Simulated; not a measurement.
System: CCuFO₂.

Input file:

```
crystal:
  periodic: [false, false, false]
  atoms:
    - {symbol: C, position_ang: [-1.922308, 0.523205, 1.979289]}
    - {symbol: Cu, position_ang: [0.414032, 0.514865, 1.916850]}
    - {symbol: F, position_ang: [-3.255625, 0.527925, 2.014936]}
    - {symbol: O, position_ang: [-1.383677, 0.794525, 0.883518]}
    - {symbol: O, position_ang: [-1.327836, 0.247866, 3.044771]}
basis:
  gaussian:
    orbitals: def2-TZVPD
hamiltonian:
  xc: {name: PBE0}
output: {forces: true, orbitals: {seedname: orbitals}}
```

Launched as:

```sh
dft run input.yaml --threads 1 --pin off --max-ram 2610MiB --events-out events.jsonl --progress --plain --runs-dir runs
```

Geometry: B3LYP-D3(BJ)/def2-SVP.

Theory: isolated molecule in a Gaussian basis; Kohn-Sham density functional theory, functional PBE0.

Q: What will maps of the electron density and electron localisation function show?

A: C–O (1.25 Å): the density is about 3.1 e/Å³ at the midpoint; the ELF peaks at about 0.85 between the atoms; a polar covalent bond.
C–F (1.33 Å): ρ at the midpoint is about 2.4 e/Å³, with its minimum of 1.9 e/Å³ about 0.5 Å from C; the ELF peaks at about 0.85 between the atoms; a polar covalent bond.
Cu–O (2.09 Å): ρ is about 0.44 e/Å³ halfway; the ELF peaks at about 0.85 in the valence shell of O, 0.5 Å from its nucleus, and is about 0.15 at the midpoint.
C–Cu (2.34 Å): ρ is about 0.32 e/Å³ halfway; the ELF is about 0.10 at the midpoint.

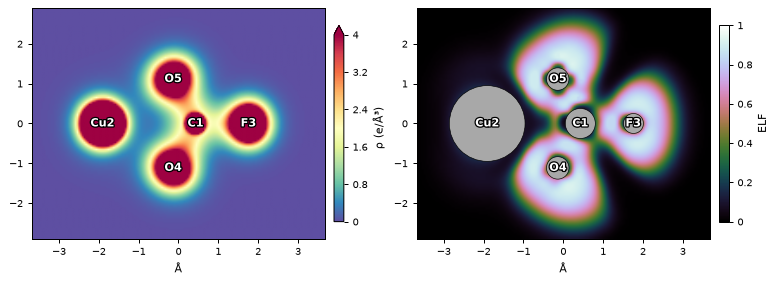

Computed electron density and electron localisation function on the molecular plane, in this order. Grey discs cover the atomic cores in the ELF map. 

The run behind this (5 atoms in its input) needed 16 s (wall time) on one thread of Arm Neoverse V1. The host was shared, so the time is rough. The program was a development build.
